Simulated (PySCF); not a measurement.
# C3H3LaS6 (La(HCS2)3): what the fields show

```yaml
atoms:
  - { symbol: La, position_ang: [0.0000, 0.0000, 0.0000] }
  - { symbol: S, position_ang: [2.5142, 0.0024, 1.5364] }
  - { symbol: S, position_ang: [2.5142, -0.0024, -1.5364] }
  - { symbol: C, position_ang: [3.2330, 0.0000, 0.0000] }
  - { symbol: H, position_ang: [4.3366, 0.0000, 0.0000] }
  - { symbol: S, position_ang: [-1.2592, 2.1762, 1.5364] }
  - { symbol: S, position_ang: [-1.2550, 2.1785, -1.5364] }
  - { symbol: C, position_ang: [-1.6165, 2.7999, 0.0000] }
  - { symbol: H, position_ang: [-2.1683, 3.7556, 0.0000] }
  - { symbol: S, position_ang: [-1.2550, -2.1785, 1.5364] }
  - { symbol: S, position_ang: [-1.2591, -2.1762, -1.5364] }
  - { symbol: C, position_ang: [-1.6165, -2.7999, 0.0000] }
  - { symbol: H, position_ang: [-2.1683, -3.7556, 0.0000] }
```

Core potentials replace the inner electrons of La.

Level of theory: RKS r2SCAN, La lcecp-1-SVP with ECP46, S def2-SVP, C def2-SVP, H def2-SVP; non-relativistic Hamiltonian with scalar-relativistic core potentials where named; density fitting (PySCF).

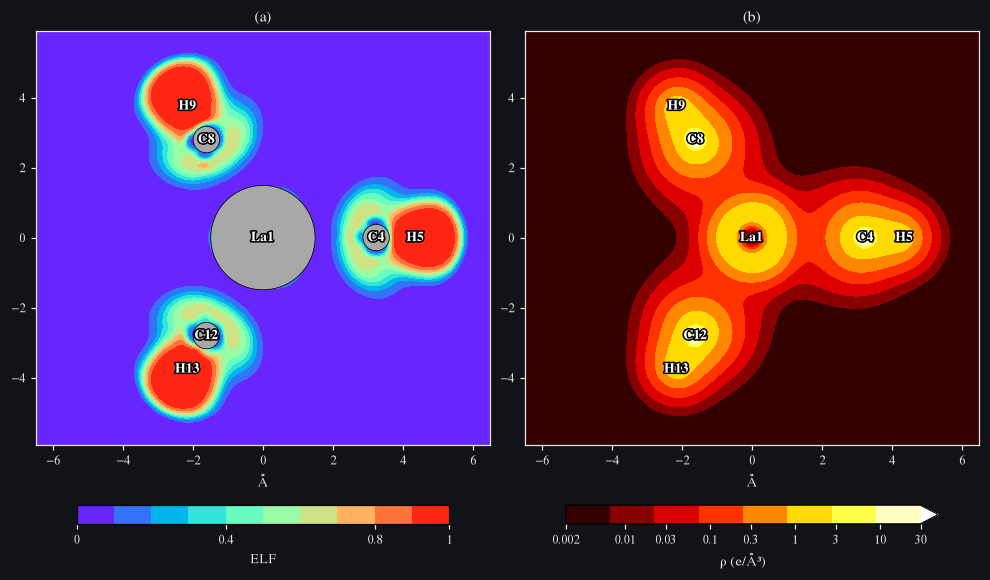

Figure 1. (a) ELF; (b) electron density on the plane of atoms C8, La1 and C12. Grey discs cover the atomic cores in the ELF map.

> Interpret the plot.

Atoms in the plane: La, C and H. C–La (3.23 Å): ρ at the midpoint is about 0.12 e/Å³; the ELF is about 0.05 at the midpoint. C–H (1.10 Å): ρ is about 2 e/Å³ halfway; the ELF climbs to about 1 towards the hydrogen, as it does in any bond to H; an ordinary covalent bond to hydrogen.

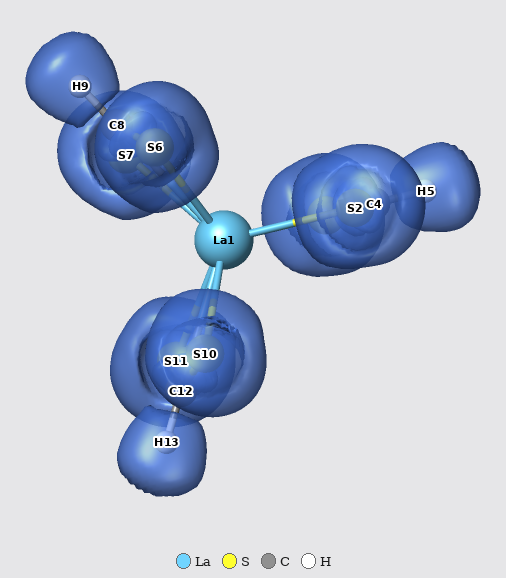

Figure 2. Isosurface of the ELF at 0.8 (blue), seen at a tilt. Only the valence region is drawn (cores and ρ < 0.01 e/Å³ removed).

> Identify the bonds, lone pairs and shells in this picture.

The ELF exceeds this value in six regions between bonded C–S atoms (shared pairs), three regions around hydrogen nuclei and six regions wrapped around S (the valence shell of each). Profiles from the grid: C–S (1.70 Å): the ELF peaks at about 0.90 between the atoms (a covalent bond). La–S (2.95 Å): the ELF peaks at about 0.90 in the valence shell of S, 1.0 Å from its nucleus, and is about 0.25 at the midpoint; a largely ionic contact.

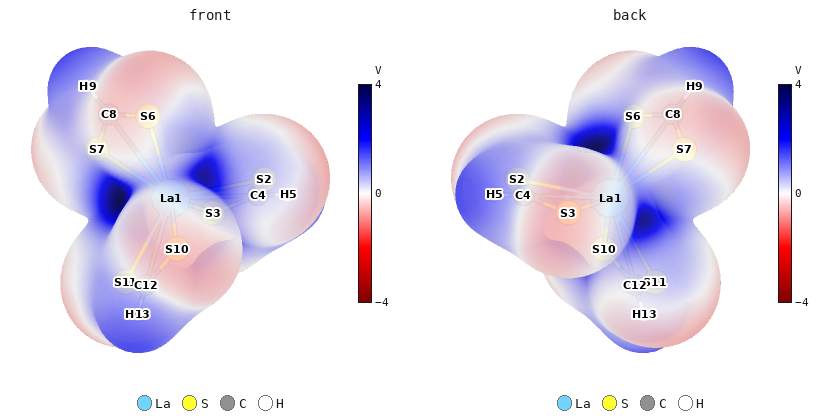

Figure 3. The electrostatic potential painted on the density surface at 0.002 e/bohr³, seen from the front and from behind; red is negative and blue positive.

> Which sites attract a positive test charge, and which a negative one?

A positive charge is drawn to the negative regions and a negative charge to the positive ones. The most negative region (about −0.5 V) lies over the S atoms, the most positive (about +3.8 V) over La1.

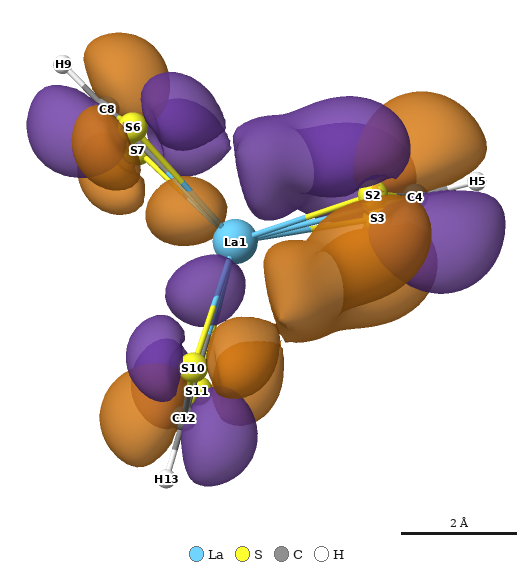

Figure 4. The LUMO at ±0.06 Å⁻³ᐟ² (orange and purple are the two phases), seen across its widest extent.

> Where does this orbital lie, and at what energy?

It lies mainly on C4 (about 25 %), La1 (about 15 %), S2 (about 15 %), S3 (about 15 %), C8 (about 5 %) and C12 (about 5 %). It is one of a degenerate set, so its orientation is arbitrary. Its energy is −3.70 eV.

Time and hardware: the PySCF run behind this (13 atoms in its input) took 1.8 min on 4 threads of Arm Neoverse V1. The host was shared with other jobs.
